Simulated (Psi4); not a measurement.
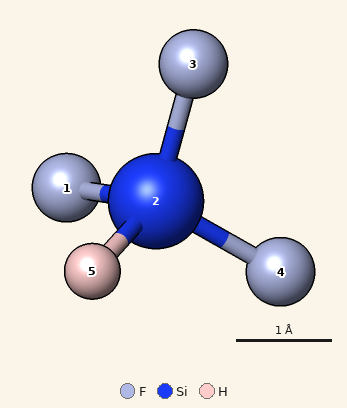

**Figure 1.** The input geometry (ball-and-stick view, seen at a tilt; atoms are numbered from 1 in the order of the input). Bond lengths as drawn: F–Si 1.57 Å and H–Si 1.46 Å.

**Run report: SiHF3, field calculation**

System: SiHF3, SMILES F[SiH](F)F.
Method: MP2/def2-TZVPD, RHF, sfX2C, in an applied electric field (Psi4 1.11).

The geometry comes from this level: PBE0-D4/def2-TZVP.

The input (job.dat):
```
memory 1600 mb

molecule {
  0 1
  F     -0.84489655    -0.15533549     2.81814857
  Si     0.07691185     0.00321253    -0.00340151
  F     -1.12835547     2.42149506    -1.24192801
  F     -0.93711519    -2.38729101    -1.44979788
  H      2.83345535     0.11791891    -0.12302117
  units au
  symmetry c1
  no_reorient
  no_com
}

set {
  basis def2-TZVPD
  scf_type df
  mp2_type df
  perturb_h true
  perturb_with dipole
  perturb_dipole [-0.02, -0.0, -0.0]
  relativistic x2c
}

E, wfn = energy("mp2", return_wfn=True)
```

Command:
```bash
psi4 job.dat job.out -n 1
```

What the program printed:
```
Psi4 1.11 release

Relativistic analytic gradients are not implemented yet, re-routing to finite differences.

   => Loading Basis Set <=

    Name: DEF2-TZVPD
    Role: ORBITAL
    Keyword: BASIS

         ---------------------------------------------------------
                                   SCF
                              RHF Reference
                        1 Threads,   1525 MiB Core
         ---------------------------------------------------------

  ==> Geometry <==

    Molecular point group: c1
    Full point group: C1

    Geometry (in Bohr), charge = 0, multiplicity = 1:

       Center              X                  Y                   Z               Mass
    ------------   -----------------  -----------------  -----------------  -----------------
         F           -0.844896550000    -0.155335490000     2.818148570000    18.998403162730
         SI           0.076911850000     0.003212530000    -0.003401510000    27.976926534650
         F           -1.128355470000     2.421495060000    -1.241928010000    18.998403162730
         F           -0.937115190000    -2.387291010000    -1.449797880000    18.998403162730
         H            2.833455350000     0.117918910000    -0.123021170000     1.007825032230

  Running in c1 symmetry.

  Rotational constants: A =      0.21307  B =      0.21305  C =      0.13655 [cm^-1]
  Rotational constants: A =   6387.54284  B =   6387.21644  C =   4093.74178 [MHz]
  Nuclear repulsion =  188.853512175599860

  Charge       = 0
  Multiplicity = 1
  Electrons    = 42
  Nalpha       = 21
  Nbeta        = 21

  ==> Algorithm <==

  SCF Algorithm Type is DF.
  DIIS enabled.
  MOM disabled.
  Fractional occupation disabled.
  Guess Type is SAD.
  Energy threshold   = 1.00e-08
  Density threshold  = 1.00e-08
  Integral threshold = 1.00e-12

  ==> Primary Basis <==

  Basis Set: DEF2-TZVPD
    Blend: DEF2-TZVPD
    Number of shells: 62
    Number of basis functions: 172
    Number of Cartesian functions: 196
    Spherical Harmonics?: true
    Max angular momentum: 3

   => Loading Basis Set <=

    Name: (DEF2-TZVPD AUX)
    Role: JKFIT
    Keyword: DF_BASIS_SCF

   => Loading Basis Set <=

    Name: (DEF2-TZVPD AUX)
    Role: DECON
    Keyword: BASIS_RELATIVISTIC

  ==> Integral Setup <==

  DFHelper Memory: AOs need 0.089 GiB; user supplied 1.118 GiB.
  SCF_SUBTYPE=INCORE selected. In-core MEM_DF algorithm will be used.
  Using in-core AOs.

  ==> MemDFJK: Density-Fitted J/K Matrices <==

    J tasked:                   Yes
    K tasked:                   Yes
    wK tasked:                   No
    Memory [MiB]:              1144
    Algorithm:                 Core
    Schwarz Cutoff:           1E-12
    Mask sparsity (%):       2.0281
    Fitting Condition:        1E-10

   => Auxiliary Basis Set <=

  Basis Set: (DEF2-TZVPD AUX)
    Blend: DEF2-UNIVERSAL-JKFIT
    Number of shells: 119
    Number of basis functions: 377
    Number of Cartesian functions: 454
    Spherical Harmonics?: true
    Max angular momentum: 4

 OEINTS: Using relativistic (X2C) overlap, kinetic, and potential integrals.
  Perturbing V by -0.020000 mu(x).

  perturb_with = DIPOLE         ------------------------------------------------------------
         Spin-Free X2C Integrals at the One-Electron Level (SFX2C-1e)
         ------------------------------------------------------------

  ==> X2C Options <==

    Computational Basis: DEF2-TZVPD
    X2C Basis: (DEF2-TZVPD AUX)
    The X2C Hamiltonian will be computed in the X2C Basis

    Perturbing V by -0.020000 mu(x).

    Comparing only 172 out of 245 elements of H_Dirac

    The 1-norm of |H_X2C - H_Dirac| is: 191.936659940462

    WARNING: The X2C and Dirac Hamiltonians have substatially different eigenvalues!
             This is probably caused by the recontraction of the basis set.

  Minimum eigenvalue in the overlap matrix is 4.4231397488E-04.
  Reciprocal condition number of the overlap matrix is 5.4648939231E-05.
    Using symmetric orthogonalization.

  ==> Pre-Iterations <==

  SCF Guess: Superposition of Atomic Densities via on-the-fly atomic UHF (no occupation information).

   -------------------------
    Irrep   Nso     Nmo
   -------------------------
     A        172     172
   -------------------------
    Total     172     172
   -------------------------

  ==> Iterations <==

                           Total Energy        Delta E     RMS |[F,P]|

   @DF-RHF iter SAD:  -588.00234233584001   -5.88002e+02   0.00000e+00
   @DF-RHF iter   1:  -588.91846296363815   -9.16121e-01   3.05414e-03 DIIS/ADIIS
   @DF-RHF iter   2:  -588.97645382949963   -5.79909e-02   1.95061e-03 DIIS/ADIIS
   @DF-RHF iter   3:  -589.00478297061466   -2.83291e-02   1.26386e-04 DIIS/ADIIS
   @DF-RHF iter   4:  -589.00507226230934   -2.89292e-04   2.53312e-05 DIIS
   @DF-RHF iter   5:  -589.00508509656481   -1.28343e-05   4.81489e-06 DIIS
   @DF-RHF iter   6:  -589.00508571510727   -6.18542e-07   1.07202e-06 DIIS
   @DF-RHF iter   7:  -589.00508574953074   -3.44235e-08   2.83963e-07 DIIS
   @DF-RHF iter   8:  -589.00508575069819   -1.16745e-09   1.03066e-07 DIIS
   @DF-RHF iter   9:  -589.00508575086906   -1.70871e-10   1.48379e-08 DIIS
   @DF-RHF iter  10:  -589.00508575087349   -4.43379e-12   3.00020e-09 DIIS
  Energy and wave function converged.

  ==> Post-Iterations <==

    Orbital Energies [Eh]
    ---------------------

    Doubly Occupied:

       1A    -69.063785     2A    -26.355741     3A    -26.353395
       4A    -26.352238     5A     -6.250846     6A     -4.337089
       7A     -4.337054     8A     -4.334955     9A     -1.659794
      10A     -1.632988    11A     -1.630821    12A     -0.846045
      13A     -0.768657    14A     -0.767338    15A     -0.745043
      16A     -0.717905    17A     -0.717338    18A     -0.689223
      19A     -0.687683    20A     -0.673270    21A     -0.540512

    Virtual:

      22A      0.008274    23A      0.056067    24A      0.060155
      25A      0.114423    26A      0.122826    27A      0.126471
      28A      0.151349    29A      0.152050    30A      0.160603
      31A      0.193063    32A      0.200049    33A      0.202306
      34A      0.215082    35A      0.227596    36A      0.256700
      37A      0.256971    38A      0.279177    39A      0.279862
      40A      0.315869    41A      0.328140    42A      0.394768
      43A      0.399074    44A      0.404544    45A      0.420560
      46A      0.421257    47A      0.477231    48A      0.490178
      49A      0.490735    50A      0.518989    51A      0.568834
      52A      0.570352    53A      0.623625    54A      0.624884
      55A      0.625604    56A      0.689404    57A      0.699258
      58A      0.700198    59A      0.701914    60A      0.727246
      61A      0.731534    62A      0.746152    63A      0.749645
      64A      0.750664    65A      0.772494    66A      0.820636
      67A      0.820986    68A      0.892610    69A      0.893412
      70A      0.903988    71A      0.978718    72A      1.106175
      73A      1.106313    74A      1.170346    75A      1.171082
      76A      1.174227    77A      1.203672    78A      1.225670
      79A      1.259740    80A      1.261597    81A      1.277896
      82A      1.278581    83A      1.309255    84A      1.324156
      85A      1.324881    86A      1.448692    87A      1.573926
      88A      1.575311    89A      1.578699    90A      1.610202
      91A      1.616534    92A      1.617148    93A      1.753210
      94A      1.753532    95A      1.778294    96A      1.833941
      97A      2.077064    98A      2.077587    99A      2.298591
     100A      2.298770   101A      2.501182   102A      2.529729
     103A      2.530783   104A      2.584526   105A      2.598519
     106A      2.599401   107A      2.662821   108A      2.831233
     109A      2.832739   110A      2.885850   111A      2.898883
     112A      2.900616   113A      2.963081   114A      3.039055
     115A      3.205851   116A      3.208093   117A      3.277209
     118A      3.869282   119A      3.869614   120A      3.888115
     121A      3.898751   122A      3.940967   123A      3.941311
     124A      4.243578   125A      4.363819   126A      4.366291
     127A      4.550272   128A      4.879899   129A      4.881666
     130A      6.831149   131A      6.964414   132A      6.965148
     133A      7.334867   134A      7.335951   135A      7.337139
     136A      7.347212   137A      7.349463   138A      7.350177
     139A      7.354212   140A      7.354423   141A      7.367149
     142A      7.393337   143A      7.393931   144A      7.422380
     145A      7.485171   146A      7.487007   147A      7.488495
     148A      7.489838   149A      7.497191   150A      7.519925
     151A      7.556664   152A      7.912081   153A      7.913341
     154A      9.020481   155A      9.031997   156A      9.033652
     157A      9.058814   158A      9.060305   159A      9.073093
     160A      9.199003   161A      9.200713   162A      9.227262
     163A      9.260509   164A      9.277160   165A      9.278906
     166A      9.290138   167A      9.533278   168A      9.535363
     169A     12.685806   170A     57.921619   171A     58.224089
     172A     58.226094

    Final Occupation by Irrep:
              A
    DOCC [    21 ]
    NA   [    21 ]
    NB   [    21 ]

  @DF-RHF Final Energy:  -589.00508575087349

   => Energetics <=

    Nuclear Repulsion Energy =            188.8535121755998603
    One-Electron Energy =               -1196.7937493050246758
    Two-Electron Energy =                 418.9351513785512680
    Total Energy =                       -589.0050857508734907

Computation Completed

Properties will be evaluated at   0.000000,   0.000000,   0.000000 [a0]

Properties computed using the SCF density matrix

 Multipole Moments:

 ------------------------------------------------------------------------------------
     Multipole            Electronic (a.u.)      Nuclear  (a.u.)        Total (a.u.)
 ------------------------------------------------------------------------------------

 L = 1.  Multiply by 2.5417464519 to convert [e a0] to [Debye]
 Dipole X            :         23.2974388          -22.2830836            1.0143552
 Dipole Y            :          0.9521178           -0.9272886            0.0248292
 Dipole Z            :         -0.9932806            0.9671618           -0.0261188
 Magnitude           :                                                    1.0149952

 ------------------------------------------------------------------------------------

	total time  =          1 seconds =       0.02 minutes

  //>>>>>>>>>>>>>>>>>>>>>>>>>>>>>>>>>>>//
  //               DFMP2               //
  //<<<<<<<<<<<<<<<<<<<<<<<<<<<<<<<<<<<//

   => Loading Basis Set <=

    Name: (DEF2-TZVPD AUX)
    Role: RIFIT
    Keyword: DF_BASIS_MP2

	 --------------------------------------------------------
	                          DF-MP2
	      2nd-Order Density-Fitted Moller-Plesset Theory
	              RMP2 Wavefunction,   1 Threads

	 --------------------------------------------------------

   => Auxiliary Basis Set <=

  Basis Set: (DEF2-TZVPD AUX)
    Blend: DEF2-TZVPD-RI
    Number of shells: 121
    Number of basis functions: 429
    Number of Cartesian functions: 537
    Spherical Harmonics?: true
    Max angular momentum: 4

	 --------------------------------------------------------
	                 NBF =   172, NAUX =   429
	 --------------------------------------------------------
	   CLASS    FOCC     OCC    AOCC    AVIR     VIR    FVIR
	   PAIRS       0      21      21     151     151       0
	 --------------------------------------------------------

	-----------------------------------------------------------
	 ==================> DF-MP2 Energies <====================
	-----------------------------------------------------------
	 Reference Energy          =    -589.0050857508734907 [Eh]
	 Singles Energy            =      -0.0000000000000000 [Eh]
	 Same-Spin Energy          =      -0.2628235862950167 [Eh]
	 Opposite-Spin Energy      =      -0.7670633728342328 [Eh]
	 Correlation Energy        =      -1.0298869591292494 [Eh]
	 Total Energy              =    -590.0349727100027621 [Eh]
	-----------------------------------------------------------
	 ================> DF-SCS-MP2 Energies <==================
	-----------------------------------------------------------
	 SCS Same-Spin Scale       =       0.3333333333333333 [-]
	 SCS Opposite-Spin Scale   =       1.2000000000000000 [-]
	 SCS Same-Spin Energy      =      -0.0876078620983389 [Eh]
	 SCS Opposite-Spin Energy  =      -0.9204760474010792 [Eh]
	 SCS Correlation Energy    =      -1.0080839094994181 [Eh]
	 SCS Total Energy          =    -590.0131696603729097 [Eh]
	-----------------------------------------------------------

	total time  =          1 seconds =       0.02 minutes

    Psi4 run time: 0:00:02.19
```

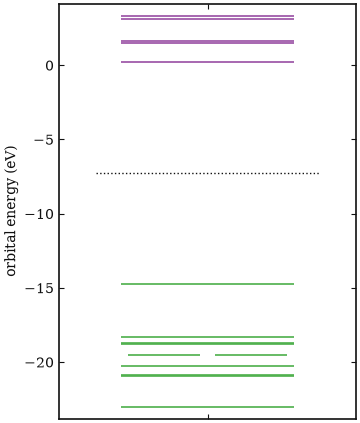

**Figure 2.** Orbital energies near the frontier (SCF reference); the dotted line parts filled from empty levels, and levels within 0.02 eV of each other stand side by side. Highest filled −14.71 eV, lowest empty 0.23 eV, 14.94 eV apart.

Summary:

| quantity | value |
| --- | --- |
| outcome | converged |
| total energy | −590.034973 hartree |
| SCF energy | −589.005086 hartree |
| MP2 energy | −590.034973 hartree |
| correlation energy | −1.029887 hartree |
| basis functions | 172 |
| HOMO of the SCF reference | −14.71 eV |
| LUMO of the SCF reference | 0.23 eV |
| hardware | 1 thread of Intel Xeon (Sapphire Rapids), 64 GiB of memory available, shared host |
| wall time | 3.3 s |
| peak memory | 0.32 GiB |
